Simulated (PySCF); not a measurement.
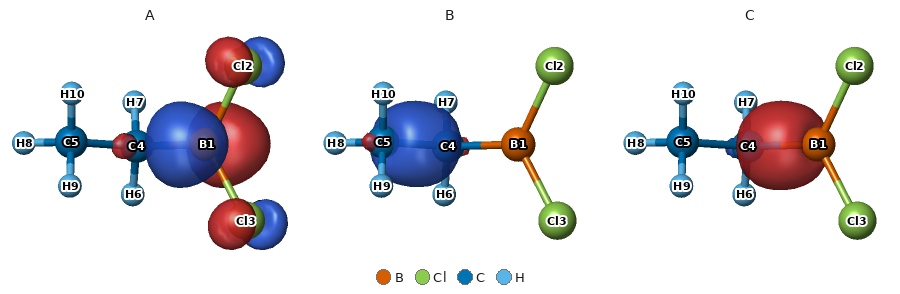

BCl2Et (C2H5BCl2). Intrinsic bond orbitals (IBO), occupied and valence-virtual; each surface holds about 70 % of the orbital's density. Energies are diagonal elements of the Fock matrix.

Method: PBE0/def2-SVPD; geometry: GFN2-xTB; program: PySCF. No frequency check shows the geometry to be a minimum. GFN2-xTB bond lengths at metals and heavier atoms can be off by up to 0.1 Å and shapes distorted, which carries into these values.

Identify each orbital.

Answer. By panel:
- A: π* orbital B1–Cl3, mostly on B1 (B1 78 %, Cl3 10 %, Cl2 10 %; −0.1 eV)
- B: σ bond C4–C5 (C4 50 %, C5 48 %; −14.6 eV)
- C: σ bond C4–B1 (C4 56 %, B1 43 %; −13.6 eV)

Which has the smallest and which the largest spatial spread?

Answer. Smallest: C (0.88 Å); largest: A (1.43 Å).

Run time: the PySCF run behind this (10 atoms in its input) took 17 s of wall time on one thread of Arm Neoverse V2. The host was shared with other jobs, which can slow a run.
